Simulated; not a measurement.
# 10 Cl2 in a periodic box: molecular dynamics, part 2 of 3

The plan is to see how the packed molecules move, order and perhaps react. The start is relaxed first. Runs: 140 steps of 3 fs under a Langevin thermostat at 250 K; 150 steps of 2 fs under a Langevin thermostat and barostat at 250 K and 1 GPa. The molecules were packed at random to 1.744 g/cm³.

DFT PBE+D3(BJ), plane waves, PAW, scalar-relativistic, no spin polarisation. The steps go on from the part before.

## (6) The trajectory

One step in 6; energies are changes from step 0; msd is the mean square displacement from the start, the centre of mass held:

```
time (fs)  T (K)  potential energy change (meV/atom)  msd Cl (Å²)
      0.0    238                                 0.0        0.000
     18.0    220                                 8.4        0.004
     36.0    306                                 8.0        0.014
     54.0    240                                20.4        0.027
     72.0    272                                20.6        0.040
     90.0    251                                24.7        0.052
    108.0    280                                22.1        0.057
    126.0    267                                24.4        0.062
    144.0    217                                24.3        0.062
    162.0    229                                29.6        0.062
    180.0    216                                24.5        0.065
    198.0    268                                20.1        0.068
    216.0    268                                25.9        0.077
    234.0    289                                21.1        0.085
    252.0    246                                19.9        0.092
    270.0    227                                25.4        0.103
    288.0    181                                23.6        0.110
    306.0    231                                26.1        0.113
    324.0    203                                19.3        0.115
    342.0    228                                20.8        0.119
    360.0    173                                22.7        0.127
    378.0    174                                19.0        0.128
    396.0    269                                17.6        0.129
    414.0    189                                24.7        0.129
    420.0    206                                26.2        0.130
```

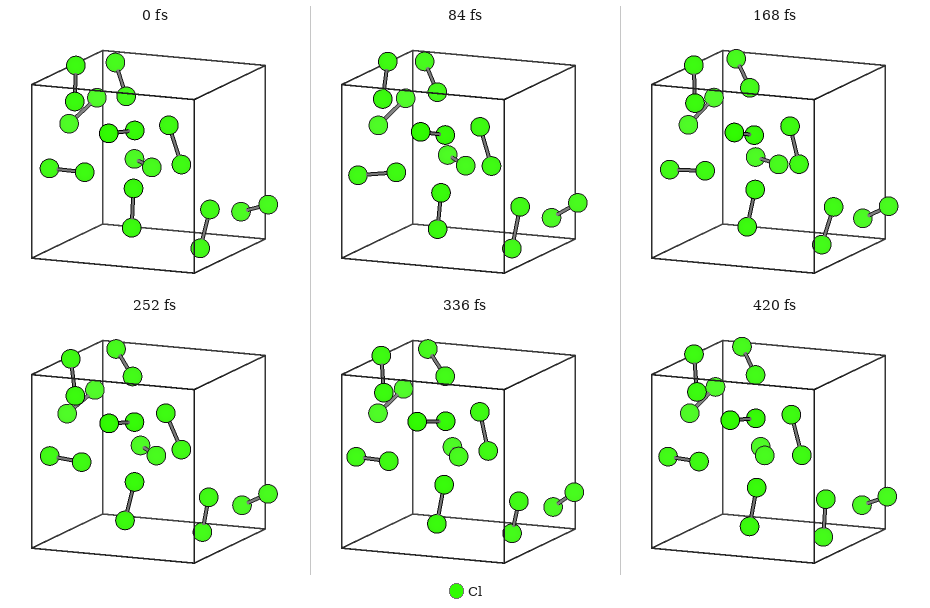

Six frames of the run, seen slightly off an axis. Each atom of the cell is drawn once. Atoms are followed across the cell's faces. Sticks are the contacts of the first frame, kept unless stretched by 40 %.

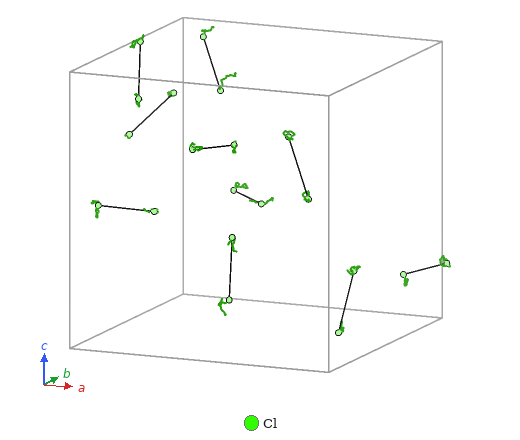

The track of every atom over the whole run, drawn from its starting place (pale balls).

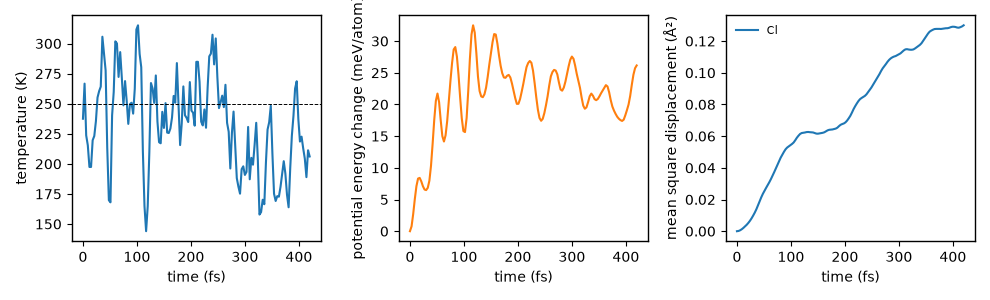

Time series of the run, each on its own scale. The dashed line is the set temperature.

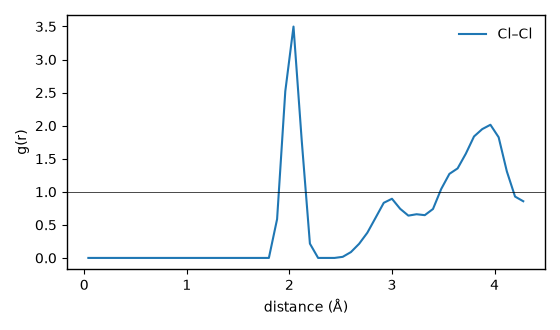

Pair distribution functions over the second half of the run, in bins of 0.08 Å, lightly smoothed, out to 4.4 Å.

First peaks of g(r) (not always the tallest), and, where a minimum follows, the mean number of second-named atoms round a first-named one up to the next minimum:

```
 pair  peak (Å)  height  minimum (Å)  neighbours
Cl–Cl      2.04     3.5         2.28         1.0
```

## (7) Snapshots as a file

Extended XYZ, with forces in eV/Å:

```xyz
20
Lattice="8.772 0.000 0.000 0.000 8.772 0.000 0.000 0.000 8.772" Properties=species:S:1:pos:R:3:forces:R:3 pbc="T T T" time_fs=84.0 T=233 dE=0.5811
Cl    1.733    0.536   -0.876   -0.097    0.940    0.996
Cl    1.421    1.871    0.722    0.087   -1.014   -1.152
Cl    7.142    4.099    0.102    0.178   -0.123    1.279
Cl    7.563    4.155    2.236   -0.241    0.094   -1.369
Cl    0.185    1.030    3.813    0.375    0.303    0.407
Cl    2.228    1.081    4.123   -0.642   -0.096   -0.152
Cl    5.313    8.830    6.477   -0.074   -0.249    0.266
Cl    4.832    6.902    6.974   -0.007    0.154   -0.090
Cl    4.150    5.243    3.808    0.662   -0.682   -0.160
Cl    2.637    6.476    3.975   -0.815    0.606    0.124
Cl    8.778    7.304    6.451   -0.238   -0.378   -0.315
Cl    7.962    5.807    5.303    0.245    0.364    0.325
Cl    3.092    4.165    7.643   -0.368    0.579    0.328
Cl    1.886    5.349    8.859    0.528   -0.398   -0.300
Cl    4.669    0.588    1.561   -0.072    0.103   -1.127
Cl    4.983    0.296    3.480    0.392   -0.128    1.068
Cl    5.958    2.880    6.388    0.057    0.227   -0.166
Cl    6.417    3.239    4.380   -0.067    0.014    0.174
Cl    7.649    7.823    0.965    0.465   -0.149    0.468
Cl    9.335    7.214    1.985   -0.368   -0.168   -0.604
20
Lattice="8.772 0.000 0.000 0.000 8.772 0.000 0.000 0.000 8.772" Properties=species:S:1:pos:R:3:forces:R:3 pbc="T T T" time_fs=168.0 T=256 dE=0.5220
Cl    1.861    0.521   -1.072   -0.038    0.093   -0.001
Cl    1.375    1.489    0.613    0.013    0.158    0.009
Cl    7.107    4.165    0.286    0.322   -0.071    0.562
Cl    7.755    4.141    2.249   -0.498   -0.012   -0.756
Cl    0.173    1.264    4.050   -0.052   -0.003    0.047
Cl    2.188    1.029    4.211   -0.047    0.095   -0.079
Cl    5.261    8.824    6.470    0.150    0.181    0.360
Cl    5.045    6.877    6.967   -0.243   -0.163    0.045
Cl    4.245    5.383    3.852    0.031   -0.210   -0.059
Cl    2.544    6.435    3.870   -0.220    0.194    0.060
Cl    8.657    7.380    6.462    0.227    0.030   -0.022
Cl    7.921    5.905    5.309   -0.059   -0.145   -0.102
Cl    3.175    4.281    7.847    0.087   -0.112   -0.136
Cl    1.938    5.431    8.983    0.157   -0.053   -0.048
Cl    4.643    0.598    1.677   -0.100    0.049   -1.367
Cl    5.065    0.621    3.591    0.123   -0.568    1.063
Cl    5.975    2.842    6.429   -0.207    0.376   -0.412
Cl    6.222    3.380    4.431    0.599    0.062    0.571
Cl    7.730    7.804    0.951   -0.256    0.036    0.086
Cl    9.408    7.142    1.839    0.009    0.063    0.178
20
Lattice="8.772 0.000 0.000 0.000 8.772 0.000 0.000 0.000 8.772" Properties=species:S:1:pos:R:3:forces:R:3 pbc="T T T" time_fs=252.0 T=246 dE=0.3976
Cl    1.855    0.582   -1.224   -0.093    0.180    0.176
Cl    1.178    1.565    0.396    0.120    0.049   -0.070
Cl    7.030    4.416    0.358    0.089   -0.254    0.574
Cl    7.592    3.905    2.264    0.074    0.221   -0.624
Cl    0.082    1.474    4.181   -1.250    0.342    0.002
Cl    1.985    1.058    4.121    1.305   -0.184   -0.068
Cl    5.285    8.800    6.630    0.043    0.469   -0.051
Cl    4.756    6.885    6.896   -0.145   -0.427    0.187
Cl    4.120    5.392    3.781   -0.135   -0.067   -0.026
Cl    2.659    6.772    3.893   -0.044   -0.114   -0.009
Cl    8.632    7.547    6.308    0.415    0.236    0.261
Cl    7.809    6.009    5.340   -0.215   -0.364   -0.189
Cl    3.322    4.275    7.929    0.430   -0.327   -0.507
Cl    1.993    5.286    9.005   -0.447    0.383    0.458
Cl    4.639    0.339    1.541    0.316    0.000    0.458
Cl    5.175    0.287    3.542   -0.204    0.091   -0.467
Cl    5.655    3.046    6.514    0.132    0.145   -0.102
Cl    6.263    3.578    4.624   -0.148   -0.444   -0.075
Cl    7.684    7.807    1.099   -0.316    0.067   -0.080
Cl    9.377    7.144    1.953    0.073   -0.002    0.151
20
Lattice="8.772 0.000 0.000 0.000 8.772 0.000 0.000 0.000 8.772" Properties=species:S:1:pos:R:3:forces:R:3 pbc="T T T" time_fs=336.0 T=166 dE=0.4343
Cl    1.725    0.698   -1.094    0.039   -0.005   -0.074
Cl    1.143    1.710    0.529    0.044    0.127    0.096
Cl    6.961    4.533    0.268    0.127   -0.132    0.009
Cl    7.607    3.899    2.063   -0.025    0.035    0.070
Cl   -0.084    1.417    4.138   -0.609    0.146   -0.036
Cl    1.853    1.010    4.163    0.757   -0.049   -0.042
Cl    5.334    8.840    6.669   -0.204    0.081    0.018
Cl    4.620    6.962    6.954    0.098   -0.089    0.013
Cl    3.806    5.151    3.754   -0.362    0.532    0.022
Cl    2.715    6.886    3.801   -0.027   -0.646    0.009
Cl    8.585    7.490    6.369    0.758    1.011    0.786
Cl    7.863    5.987    5.369   -0.600   -1.119   -0.779
Cl    3.461    4.288    7.954   -0.016    0.033   -0.257
Cl    2.079    5.305    9.008   -0.266    0.178    0.301
Cl    4.782    0.246    1.402    0.074    0.098    0.428
Cl    5.189    0.211    3.422    0.010    0.186   -0.411
Cl    5.757    3.316    6.538    0.103   -0.111   -0.113
Cl    6.101    3.554    4.547    0.144   -0.347   -0.028
Cl    7.715    7.873    1.004   -0.554    0.126   -0.209
Cl    9.208    7.064    2.037    0.509   -0.055    0.196
20
Lattice="8.772 0.000 0.000 0.000 8.772 0.000 0.000 0.000 8.772" Properties=species:S:1:pos:R:3:forces:R:3 pbc="T T T" time_fs=420.0 T=206 dE=0.5231
Cl    1.830    0.838   -1.076   -0.151    0.185    0.230
Cl    1.236    1.826    0.584    0.119   -0.175   -0.201
Cl    7.073    4.422    0.117   -0.016   -0.371    0.532
Cl    7.378    4.041    2.123    0.387    0.545   -0.691
Cl   -0.087    1.654    4.099    0.473   -0.144    0.181
Cl    1.859    1.026    4.143   -0.048    0.052   -0.125
Cl    5.289    8.964    6.786   -0.012   -0.009   -0.049
Cl    4.763    7.011    7.033   -0.005   -0.093   -0.052
Cl    3.591    5.166    3.786   -0.313    0.505    0.033
Cl    2.583    6.967    3.780    0.549   -0.808    0.271
Cl    8.745    7.365    6.504    0.625    0.996    0.764
Cl    7.961    5.983    5.380   -0.537   -0.986   -0.808
Cl    3.441    4.375    7.998    0.826   -0.650   -0.784
Cl    2.232    5.468    9.108   -0.817    0.549    0.474
Cl    4.936    0.221    1.287   -0.029    0.136   -0.231
Cl    5.290    0.289    3.268   -0.058    0.003    0.282
Cl    5.897    3.179    6.436    0.274    0.079   -0.279
Cl    6.410    3.299    4.406   -0.861   -0.149    0.389
Cl    7.671    7.827    1.102    0.217   -0.302   -0.022
Cl    9.400    6.998    1.847   -0.625    0.638    0.087
```

Reading of run 1. Against a set 250 K the second half averages 221 K with a spread of 38 K (in equilibrium 20 atoms would scatter by about 46 K, over a far longer run). Over the second half Cl atoms stand 0.3 Å (root mean square) from where they began, and the farthest move is 0.8 Å.

## (8) Run 2

150 steps of 2 fs under a Langevin thermostat and barostat at 250 K and 1 GPa, starting from the last frame of an earlier run, with new velocities.

input.yaml reads:

```yaml
accuracy: low
crystal:
  lattice:
    - [8.772053, 0.0, 0.0]
    - [0.0, 8.772053, 0.0]
    - [0.0, 0.0, 8.772053]
  atoms:
    - { symbol: Cl, position: [0.20863733, 0.09550318, -0.12270828] }
    - { symbol: Cl, position: [0.14094726, 0.20812505, 0.06661123] }
    - { symbol: Cl, position: [0.80631972, 0.50409056, 0.01328862] }
    - { symbol: Cl, position: [0.8411173, 0.4606298, 0.24196154] }
    - { symbol: Cl, position: [-0.00987582, 0.18856193, 0.46731999] }
    - { symbol: Cl, position: [0.21192539, 0.11696642, 0.4722805] }
    - { symbol: Cl, position: [0.60297343, 1.02184903, 0.7735965] }
    - { symbol: Cl, position: [0.54298138, 0.79926355, 0.80175375] }
    - { symbol: Cl, position: [0.40939452, 0.58891392, 0.43164927] }
    - { symbol: Cl, position: [0.29448544, 0.79419069, 0.43087523] }
    - { symbol: Cl, position: [0.99689957, 0.8395654, 0.7414437] }
    - { symbol: Cl, position: [0.90758893, 0.68204237, 0.61326481] }
    - { symbol: Cl, position: [0.39225049, 0.49878481, 0.91172821] }
    - { symbol: Cl, position: [0.25446312, 0.62337807, 1.03830611] }
    - { symbol: Cl, position: [0.56267982, 0.02517407, 0.14667125] }
    - { symbol: Cl, position: [0.60301812, 0.03295512, 0.37248961] }
    - { symbol: Cl, position: [0.67229437, 0.36241005, 0.7336828] }
    - { symbol: Cl, position: [0.73069899, 0.37609993, 0.50230322] }
    - { symbol: Cl, position: [0.87444317, 0.89226309, 0.12561798] }
    - { symbol: Cl, position: [1.07162806, 0.79778117, 0.21059187] }
basis:
  ecutwfc: 420.0
kpoints:
  mp_grid: { grid: [1, 1, 1] }
hamiltonian:
  xc: pbe
  dispersion: d3bj
scf:
  occupations: { method: fermi_dirac, width: 0.05 }
  lower_state_search: "off"
md:
  timestep: 2
  n_steps: 150
  ensemble: npt_langevin
  temperature: 250.0
  initial_velocities: maxwell_boltzmann
  seed: 395254
  friction: 0.05
  pressure: 1.0
  fix_cell: [shape]
```

The run is started by

```console
$ dft run input.yaml --threads 1 --pin off --max-ram 3072MiB --backend cpu --events-out ev --progress --plain --runs-dir out
```

Output, cut to the lines that bear on the results:

```text
Warning: md: disabling space-group detection — thermal motion breaks the input geometry's symmetry, so no spatial operation reduces the k-mesh or symmetrises the density; time reversal is kept, so that k and −k are solved as one point where they differ and the mesh holds both, and exact [...]
Warning: RAYON_NUM_THREADS=1 ignored (pool sized by the plan → 1); use --threads N
[...]
Pseudopotentials: kind: paw
Pseudopotential: Cl, paw, valence charge 7, recommended cutoff 420 eV (normal), Cl.paw
Functional definition: PBE
[...]
Crystal: 20 atoms, lattice volume = 675.000 Å³
[...]
md step    20: t =    40.00 fs  T =   212.3 K  F+E_penalty+E_count = -21591.60265165 eV  E_kin = 0.548920 eV  conserved = -21586.86301055 eV  P_inst = 0.5315 GPa  V = 654.0752 Å³  selection 1  (7 SCF iters)
md step    21: t =    42.00 fs  T =   253.5 K  F+E_penalty+E_count = -21591.62174347 eV  E_kin = 0.655362 eV  conserved = -21586.86317912 eV  P_inst = 0.5595 GPa  V = 653.4452 Å³  selection 1  (6 SCF iters)
md step    22: t =    44.00 fs  T =   224.2 K  F+E_penalty+E_count = -21591.64977348 eV  E_kin = 0.579729 eV  conserved = -21586.86334792 eV  P_inst = 0.5569 GPa  V = 652.9881 Å³  selection 1  (6 SCF iters)
```

## (9) The log goes on: dynamics from the last frame of the run before

Output, continued, cut to the lines that bear on the results:

```text
md step    23: t =    46.00 fs  T =   239.5 K  F+E_penalty+E_count = -21591.67829019 eV  E_kin = 0.619273 eV  conserved = -21586.86351816 eV  P_inst = 0.5838 GPa  V = 652.4634 Å³  selection 1  (6 SCF iters)
[...]
md step    37: t =    74.00 fs  T =   315.4 K  F+E_penalty+E_count = -21591.66966515 eV  E_kin = 0.815256 eV  conserved = -21586.86359394 eV  P_inst = 1.2615 GPa  V = 638.5246 Å³  selection 1  (6 SCF iters)
[...]
  conserved energy: peak-to-peak 2.754e-3 eV (1.377e-4 eV/atom) at the most on one of 2 selections of grids, which stood over 192.0 fs
  cell: V = 585.6239 Å³ at the end; means of 151 rows, the approach among them: V = 615.5540 Å³, P_inst = 0.7828 GPa
  mean static stress (GPa): xx 1.0364  yy 1.1428  zz -0.1829  yz 0.2090  xz -0.0892  xy -0.4174
  the result is of one more SCF, on plane waves selected at the last cell: its energy does not rank with the rows'
```

It took 10 min on 1 thread of Intel Xeon Platinum 8259CL at 2.50GHz (Skylake/Cascade Lake), shared host; peak memory 0.68 GiB.

## (10) The trajectory

One step in 8; energies are changes from step 0; msd is the mean square displacement from the start, the centre of mass held:

```
time (fs)  T (K)  potential energy change (meV/atom)  conserved energy change (meV/atom)  volume (Å³/atom)  pressure (GPa)  msd Cl (Å²)
      0.0    238                                 0.0                                0.00             33.75             0.3        0.000
     16.0    260                                -7.9                               -0.03             33.51             0.2        0.003
     32.0    213                                -3.8                                0.00             32.92             0.5        0.009
     48.0    285                                -8.1                               -0.03             32.60             0.6        0.017
     64.0    321                               -10.5                               -0.03             32.17             1.1        0.026
     80.0    257                                -5.8                                0.01             31.84             1.0        0.038
     96.0    289                               -10.0                               -0.02             31.38             0.2        0.050
    112.0    250                                -1.6                               -0.02             30.56             0.6        0.061
    128.0    276                                 1.0                                0.01             30.29             1.1        0.063
    144.0    355                                -9.5                               -0.03             30.04             0.9        0.069
    160.0    277                                 0.3                                0.02             30.16             1.2        0.077
    176.0    266                                -9.4                               -0.03             30.20             0.9        0.077
    192.0    232                                -4.9                                0.01             30.04             0.8        0.084
    208.0    190                                -1.0                                0.00             29.79             1.0        0.092
    224.0    138                                 0.7                                0.03             29.75             1.1        0.099
    240.0    374                                -6.1                               -0.01             29.74             0.8        0.100
    256.0    257                               -10.2                                0.02             29.59             0.6        0.102
    272.0    261                               -12.4                                0.01             29.26             0.9        0.106
    288.0    238                                -4.1                                0.01             29.04             1.2        0.121
    300.0    254                                -7.1                               -0.01             29.28             0.6        0.133
```

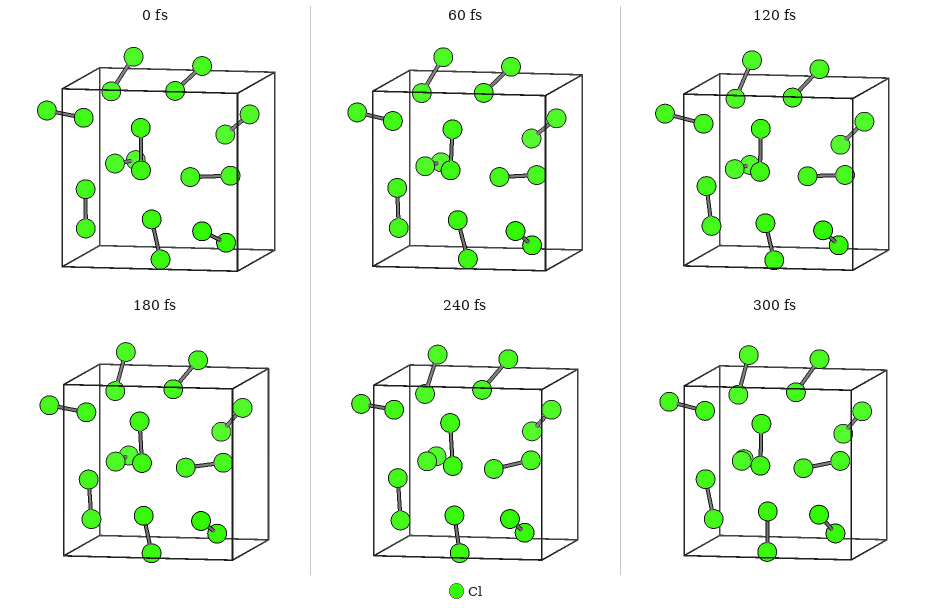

The system at six times, viewed slightly off an axis. Each atom of the cell is drawn once. Atoms are followed across the cell's faces. Sticks are the contacts of the first frame, kept unless stretched by 40 %.

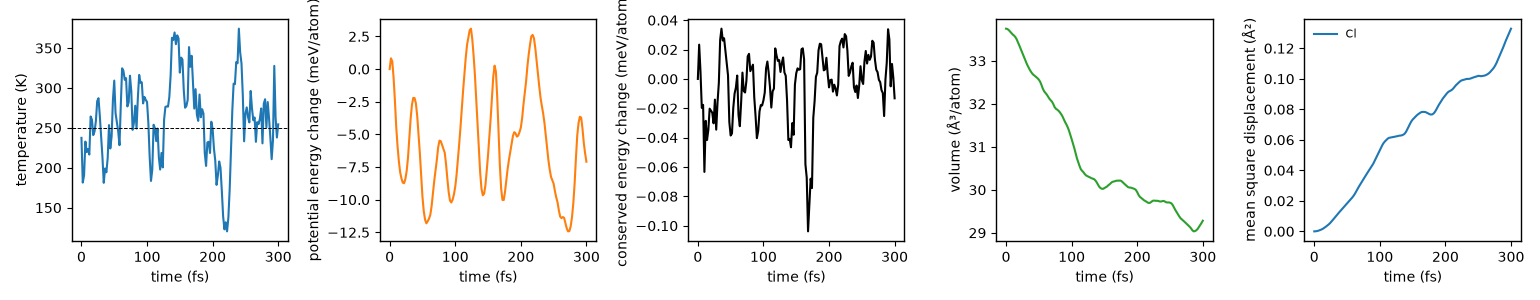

Traces against time; each panel has its own scale. The dashed line is the set temperature.

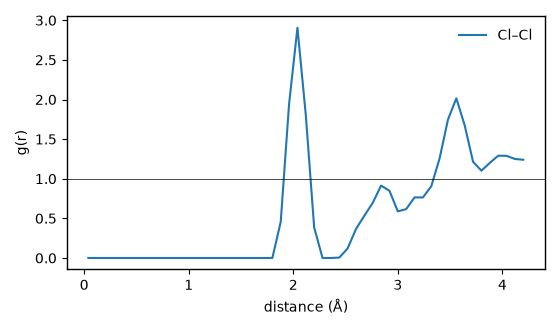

Pair distribution functions over the second half of the run, in bins of 0.08 Å, lightly smoothed, out to 4.3 Å.

First peaks of g(r) (not always the tallest), and, where a minimum follows, the mean number of second-named atoms round a first-named one up to the next minimum:

```csv
pair,peak (Å),height,minimum (Å),neighbours
Cl–Cl,2.04,2.9,2.28,1.0
```

[end of part 2 of 3]
